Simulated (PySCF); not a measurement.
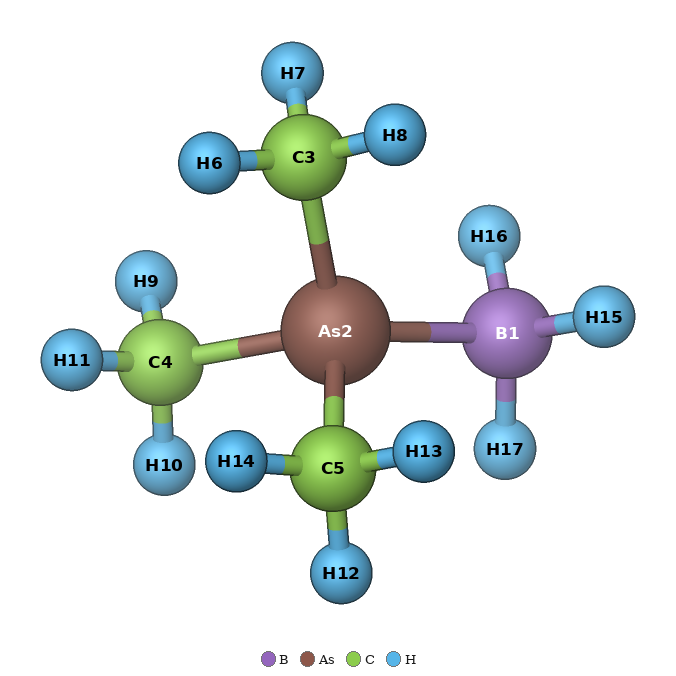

The geometry was computed by an optimisation with PBE0-D3(BJ)/def2-SVP. No frequency run is at hand to confirm it as a minimum. Level of theory: delta-SCF UKS SCAN, pcX-2 on the ionised atom (unc-x2c-TZVPall on a metal), pcseg-1 elsewhere, spin-free X2C (PySCF 2.14.0).

Give the core-electron binding energies (to vacuum) of B1 1s, C3 1s.

```tsv
atom	level	binding energy (eV)
B1	1s	193.1
C3	1s	290.8
```

Timing: the PySCF run behind this (17 atoms in its input) needed 23 s of wall time on one thread of Arm Neoverse V1, with a peak memory of 0.57 GiB. The host was shared, so the time is rough.
